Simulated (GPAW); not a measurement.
# Geometry or basis: what sets the conductance of BN in line between two Mo chains, part 3 of 3

How well does BN in line between two Mo chains conduct once its atoms have relaxed, and how much do cheaper levels lose?

GPAW 26.7.0; GPAW LCAO, PAW setups; relaxation of the junction within the symmetry of its start, lead ends held (the session's first sound run).

So far, transmission at the Fermi level (one spin): step 3 (GPAW, dzp, PBE, GPAW) 0.310; step 4 (basis szp(dzp), PBE, GPAW) 0.312; step 5 (basis sz(dzp), PBE, GPAW) 0.316; step 6 (LDA) 0.322; step 7 (the structure as built: geometry = "as built", PBE, GPAW) 1.44.

### 10. Mixing 0.15, density threshold 0.001: beta = 0.15, nmaxold = 12, conv = 0.001 and eta = 0.001

Mixing changes the road to self-consistency, not its end. The mixing history changes the road to self-consistency, not its end. The Hamiltonian is taken from the last density. The density threshold is one of the tests that end the cycle; the energy must settle too, so a loose value may not be the test that decides. The broadening keeps the Green's functions finite; too large a value absorbs electrons where channels are open and leaks them where none are.

This step: GPAW LCAO, PAW setups; Landauer transmission from Green's functions with principal layers (ASE), zero bias (GPAW 26.7.0).

The input, run.py:

```python
import json
import numpy as np
from ase import Atoms
from ase.transport.calculators import TransportCalculator
from gpaw import GPAW, FermiDirac
from gpaw.lcao.tools import get_lcao_hamiltonian
from scipy.linalg import eigh

# The junction with lead layers at both ends, along the third cell vector
device = Atoms(
    ['Mo', 'Mo', 'Mo', 'Mo', 'Mo', 'Mo', 'Mo', 'Mo', 'B', 'N', 'Mo', 'Mo', 'Mo', 'Mo', 'Mo', 'Mo', 'Mo', 'Mo'],
    positions=[
        [4.50000, 4.50000, 1.12500],
        [4.50000, 4.50000, 3.37500],
        [4.50000, 4.50000, 5.62500],
        [4.50000, 4.50000, 7.87500],
        [4.50000, 4.50000, 10.12500],
        [4.50000, 4.50000, 12.37500],
        [4.50000, 4.50000, 14.62500],
        [4.50000, 4.50000, 16.64735],
        [4.50000, 4.50000, 18.76454],
        [4.50000, 4.50000, 20.05613],
        [4.50000, 4.50000, 21.97247],
        [4.50000, 4.50000, 24.00000],
        [4.50000, 4.50000, 26.25000],
        [4.50000, 4.50000, 28.50000],
        [4.50000, 4.50000, 30.75000],
        [4.50000, 4.50000, 33.00000],
        [4.50000, 4.50000, 35.25000],
        [4.50000, 4.50000, 37.50000]],
    cell=[[9.0, 0.0, 0.0], [0.0, 9.0, 0.0], [0.0, 0.0, 38.625]],
    pbc=True)

# One principal layer of the lead: the first 5 atoms of the device
lead = Atoms(
    ['Mo', 'Mo', 'Mo', 'Mo', 'Mo'],
    positions=[
        [4.50000, 4.50000, 1.12500],
        [4.50000, 4.50000, 3.37500],
        [4.50000, 4.50000, 5.62500],
        [4.50000, 4.50000, 7.87500],
        [4.50000, 4.50000, 10.12500]],
    cell=[[9.0, 0.0, 0.0], [0.0, 9.0, 0.0], [0.0, 0.0, 11.25]],
    pbc=True)

settings = dict(mode='lcao', basis='dzp', xc='PBE', h=0.18,
                occupations=FermiDirac(0.1), maxiter=250,
                mixer=dict(beta=0.15, nmaxold=12, weight=100.0),
                convergence=dict(density=0.001))
energies = np.arange(-2, 2 + 1e-9, 0.025)
eta = 0.001
n1, n2 = 1, 1
# k and -k transmit alike, so half of the mesh across the current serves
mesh = [(i, j) for i in range(n1) for j in range(n2) if (i, j) <= (-i % n1, -j % n2)]
weights = np.array([1 if (i, j) == (-i % n1, -j % n2) else 2 for i, j in mesh]) / (n1 * n2)


def ground_state(atoms, size, txt):
    atoms.calc = GPAW(kpts={'size': size, 'gamma': True}, symmetry={'tolerance': 1e-3}, txt=txt, **settings)
    atoms.get_potential_energy()
    return atoms.calc.get_fermi_level()


def blocks(atoms, fermi, points, nz, cells):
    """H - E_F S and S between cell 0 and the cells above it, at each point across the current."""
    kz = np.arange(nz) / nz
    calc = atoms.calc.fixed_density(kpts=[(*k, z) for k in points for z in kz], symmetry='off', txt=None)
    H, S = get_lcao_hamiltonian(calc)
    H = (H - fermi * S).reshape(len(H), len(points), nz, *S.shape[1:])
    S = S.reshape(H.shape[1:])
    phases = [np.exp(-2j * np.pi * kz * R) / nz for R in cells]
    return [(np.einsum('skzij,z->ksij', H, p), np.einsum('kzij,z->kij', S, p)) for p in phases]


def pair(a, b):
    return np.block([[a, b], [b.T.conj(), a]])


def count_channels(h, s, cells, nk=240):
    """Half the number of times that the lead's bands cross each energy, unfolded to its shortest repeat."""
    b = len(h) // cells
    bands = []
    for k in (np.arange(nk + 1) + 0.5) / nk:
        hk, sk = h[:b, :b].copy(), s[:b, :b].copy()
        for R in range(1, cells):
            phase, block = np.exp(2j * np.pi * k * R), slice(R * b, (R + 1) * b)
            hk += h[:b, block] * phase + (h[:b, block] * phase).T.conj()
            sk += s[:b, block] * phase + (s[:b, block] * phase).T.conj()
        w, u = eigh(sk)
        x = u[:, w > 1e-5] / w[w > 1e-5]**0.5  # drop near-dependent combinations
        bands.append(np.r_[eigh(x.T.conj() @ hk @ x, eigvals_only=True), [1e9] * (w <= 1e-5).sum()])
    below = np.array(bands)[:, :, None] < energies
    return (below[1:] != below[:-1]).sum((0, 1)) / 2


fermi_lead = ground_state(lead, (1, 1, 10), 'lead.txt')
fermi_device = ground_state(device, (1, 1, 2), 'device.txt')
T, channels, eigen, tail, misfit, shifts = [], [], [], 0.0, 0.0, []
for first in range(0, len(mesh), 342):
    points = [(i / n1, j / n2) for i, j in mesh[first:first + 342]]
    (H0k, S0k), (H1k, S1k), (H2k, _) = blocks(lead, fermi_lead, points, 5, range(3))
    [(Hk, Sk)] = blocks(device, fermi_device, points, 2, [0])
    tail = max(tail, abs(H2k).max())
    for H0, S0, H1, S1, H, S in zip(H0k, S0k, H1k, S1k, Hk, Sk):
        n = len(S0)
        # Shift the lead onto the potential of the device's first layer
        shift = ((H[:, 0, 0] - H0[:, 0, 0]) / S0[0, 0]).real.mean()
        shifts.append(shift)
        misfit = max(misfit, abs(H[:, :n, :n] - H0 - shift * S0).max())
        Tk, Ck, Ek = [], [], []
        for s in range(len(H)):
            t = s % len(H0)  # a lead without moments serves both spins
            h1, s1 = pair(H0[t] + shift * S0, H1[t] + shift * S1), pair(S0, S1)
            leads = dict(h1=h1, s1=s1, energies=energies, eta=eta, eta1=eta, eta2=eta)
            calc = TransportCalculator(h=H[s], s=S, eigenchannels=3, **leads)
            Tk.append(calc.get_transmission())
            Ek.append(np.sort(calc.eigenchannels_ne, axis=0)[::-1])
            Ck.append(count_channels(h1, s1, 10))
        T.append(Tk)
        channels.append(Ck)
        eigen.append(Ek)
T, channels = np.array(T), np.array(channels)
mean, open_channels = np.einsum('kse,k->se', T, weights), np.einsum('kse,k->se', channels, weights)

print(f'basis functions: device {len(S)}, principal layer {n}')
print(f'Fermi level: lead {fermi_lead:.4f} eV, device {fermi_device:.4f} eV; lead shifted by {np.mean(shifts):.4f} eV')
print(f'largest coupling past the next layer {tail:.2e} eV, largest misfit of the first layer {misfit:.3f} eV')
print('  E-E_F (eV)   ' + 'T (one spin)  channels')
for e, t, c in zip(energies, mean.T, open_channels.T):
    print(f'{e:10.3f}  ', *[f'{x:11.4e}' for x in t], *[f'{x:9.4f}' for x in c])

kT = 8.617333e-5 * 300
fine = np.linspace(energies[0], energies[-1], 4001)
both = np.exp(np.interp(fine, energies, np.log(np.maximum(mean.sum(0) * 2 / len(mean), 1e-30))))
fermi = lambda mu: 1 / (1 + np.exp(np.clip((fine - mu) / kT, -200, 200)))
slope = fermi(0) * (1 - fermi(0)) / kT
G = np.trapezoid(both * slope, fine) / 2
seebeck = -np.trapezoid(both * slope * fine, fine) / (2 * G * 300) * 1e6
print(f'conductance at 300 K: {G:.5g} G0 a cell; thermopower {seebeck:.4g} uV/K')
bias = [0.1, 0.2, 0.5, 1.0, 1.5, 2.0]
current = [38.74 * np.trapezoid(both * (fermi(V / 2) - fermi(-V / 2)), fine) for V in bias]
for V, I in zip(bias, current):
    print(f'current from the zero-bias T(E) at {V} V: {I:.5g} uA')
zero = abs(energies).argmin()
json.dump(dict(energies=energies.tolist(), T=mean.tolist(), channels=open_channels.tolist(), G=G, seebeck=seebeck,
               bias=bias, current=current, tail=tail, misfit=misfit, shift=np.mean(shifts), n_device=len(S), n_lead=n,
               fermi=[fermi_lead, fermi_device], energy=device.get_potential_energy(),
               moments=device.get_magnetic_moments().tolist(), mesh=mesh, weights=weights.tolist(),
               T_k=T[:, :, zero].tolist(), eigen=np.array(eigen[0]).tolist()), open('result.json', 'w'))
```

On the command line:

```bash
$ OMP_NUM_THREADS=1 OPENBLAS_NUM_THREADS=1 python run.py
```

The log of the run:

```text
basis functions: device 490, principal layer 145
Fermi level: lead -2.7408 eV, device -2.8103 eV; lead shifted by -0.0008 eV
largest coupling past the next layer 2.80e-05 eV, largest misfit of the first layer 0.133 eV
  E-E_F (eV)   T (one spin)  [channel counts left out]
    -2.000    8.5719e-01
    -1.975    8.4772e-01
    -1.950    8.3916e-01
    -1.925    8.3141e-01
    -1.900    8.2436e-01
    -1.875    8.1778e-01
    -1.850    8.1142e-01
    -1.825    8.0485e-01
    -1.800    7.9749e-01
    -1.775    7.8845e-01
    -1.750    7.7627e-01
    -1.725    7.5707e-01
    -1.700    8.0930e-01
    -1.675    7.2644e-01
    -1.650    6.8467e-01
    -1.625    6.3202e-01
[...]
1.825    6.2697e-01
     1.850    5.9909e-01
     1.875    5.5981e-01
     1.900    5.0538e-01
     1.925    4.3038e-01
     1.950    3.2721e-01
     1.975    1.8693e-01
     2.000    4.4645e-02
conductance at 300 K: 0.30615 G0 a cell; thermopower -0.3648 uV/K
current from the zero-bias T(E) at 0.1 V: 2.372 uA
current from the zero-bias T(E) at 0.2 V: 4.7474 uA
current from the zero-bias T(E) at 0.5 V: 11.917 uA
current from the zero-bias T(E) at 1.0 V: 23.904 uA
current from the zero-bias T(E) at 1.5 V: 36.169 uA
current from the zero-bias T(E) at 2.0 V: 49.15 uA
```

It took 6.5 min on 1 thread of Arm Neoverse V1, shared host; peak memory 2.5 GiB.

This step gave:

* conductance: 0.3062 G₀
* largest misfit of the first principal layer: 0.1331 eV
* shift that aligns the lead: -8.21e-4 eV
* transmission at the Fermi level (one spin): 0.3063

One spin. Transmission, zone mean against energy, zero at the Fermi level:

```csv
energy (eV),"transmission, zone mean"
-2.0000,0.857
-1.7500,0.776
-1.5000,0.277
-1.2500,0.278
-1.0000,0.265
-0.7500,0.272
-0.5000,0.288
-0.2500,0.301
0.0000,0.306
0.2500,0.316
0.5000,0.335
0.7500,0.374
1.0000,0.433
1.2500,0.511
1.5000,0.608
1.7500,0.665
2.0000,0.0446
```

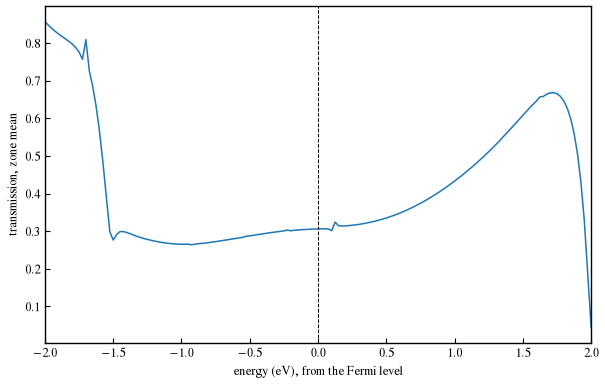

Transmission, zone mean, plotted against energy.

Not self-consistent under bias; the bias window is split evenly. The current through one cell, from the zero-bias transmission by bias:

```csv
bias (V),"current through one cell, from the zero-bias transmission (μA)"
0.100,2.37
0.200,4.75
0.500,11.9
1.000,23.9
1.500,36.2
2.000,49.1
```

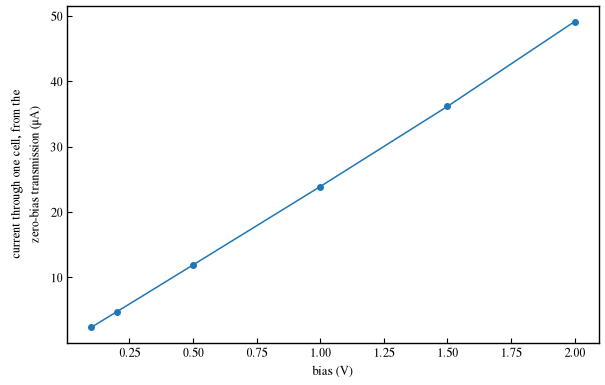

Current through one cell, from the zero-bias transmission against bias.

The transmission of the three most open eigenchannels by energy, zero at the Fermi level:

```csv
energy (eV),channel 1,channel 2,channel 3
-2.000,0.370,0.244,0.244
-1.800,0.438,0.180,0.180
-1.600,0.285,0.140,0.140
-1.400,0.114,0.114,0.0680
-1.200,0.103,0.103,0.0683
-1.000,0.101,0.101,0.0632
-0.800,0.106,0.106,0.0577
-0.600,0.115,0.115,0.0519
-0.400,0.123,0.123,0.0468
-0.200,0.129,0.129,0.0422
0.000,0.133,0.133,0.0405
0.200,0.138,0.138,0.0386
0.400,0.144,0.144,0.0375
0.600,0.155,0.155,0.0372
0.800,0.173,0.173,0.0373
1.000,0.198,0.198,0.0373
1.200,0.228,0.228,0.0373
1.400,0.265,0.265,0.0375
1.600,0.304,0.304,0.0381
1.800,0.302,0.302,0.0396
2.000,0.0421,0.00234,1.5e-4
```

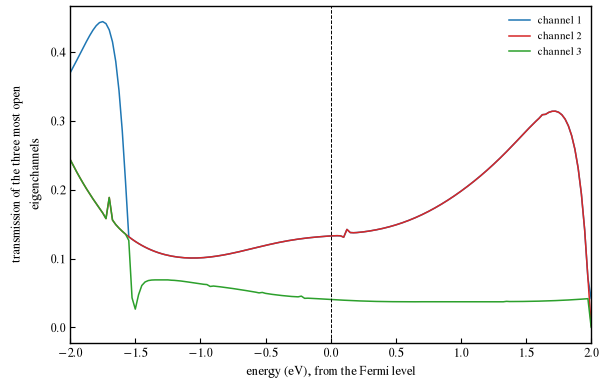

Transmission of the three most open eigenchannels against energy.

The conductance, 0.306 G₀, lies 1.2 % below that of the dzp run.

### 11. Results

* conductance: 0.310 G₀
* transmission at the Fermi level, mean of the spins: 0.310

What this shows: In the dzp basis the junction conducts 0.310 G₀ at 300 K, with T = 0.310 a spin at the Fermi level; the sz basis reaches that conductance within 10 %. Relaxation moved atoms by up to 0.23 Å and took the conductance from 1.44 to 0.310 G₀, as a ratio a larger change than the step from dzp to the minimal basis. At the Fermi level the three most open eigenchannels pass 0.13, 0.13 and 0.041. Measured against the first run (dzp), the nearest curve is that of dzp-LDA (r.m.s. 0.033) and the farthest that of asbuilt (0.93). Over the compared runs wall time goes from 214 s (sz) to 525 s (asbuilt), on a shared host. The leads kept an estimated spacing and the cell its length, so the junction may be under some tension or compression. The geometry comes from the orbital basis, which tends to overbind, and kept the symmetry of the start, so a structure of lower symmetry may lie lower. The run had no spin polarisation, so a magnetic state, which chains and small molecules with open shells often have, wasn't tested. An evenly spaced straight chain is an idealisation: free chains tend to dimerise, zigzag or, where a band edge lies near the Fermi level, turn magnetic. The currents use the zero-bias T(E) throughout, which holds only while the bias is small against the distance to the nearest feature. The thermopower isn't quoted: it samples T(E) farther from the Fermi level than the conductance does, and the energy grid wasn't tested for it.

[Logs are printed without paths, hosts, clocks, repeated set-up lines and the standing remarks that a program may print on its own settings, such as how far it seeks lower states.]

[Hosts, paths, dates, database ids (printed as entryN), source tags and the programs' standing remarks are cut or masked in the printed files.]
